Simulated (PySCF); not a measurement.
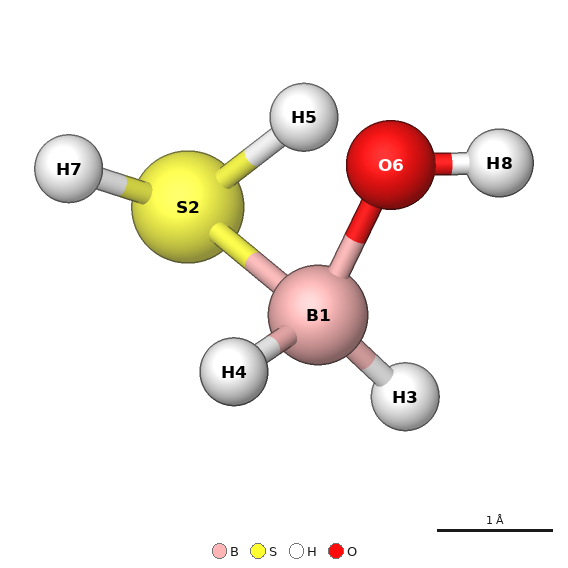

Orthographic view with a scale bar. The computed structure is the end point of a PBE0-D4/def2-TZVP saddle-point search.

Reconstruct the coordinates (Å) as seen: x to the right, y up, z towards the viewer, origin at the mean of the atomic positions.

```xyz
8
BH5OS
B    0.15  -0.67   0.21
S   -0.98   0.27  -1.22
H    0.91  -1.38  -0.39
H   -0.58  -1.16   1.02
H    0.03   1.05  -0.35
O    0.78   0.64   0.68
H   -2.02   0.60  -0.43
H    1.73   0.65   0.50
```

The calculation behind this (8 atoms in its input) took 29 s on 4 threads of Arm Neoverse V1. The host was shared with other jobs.
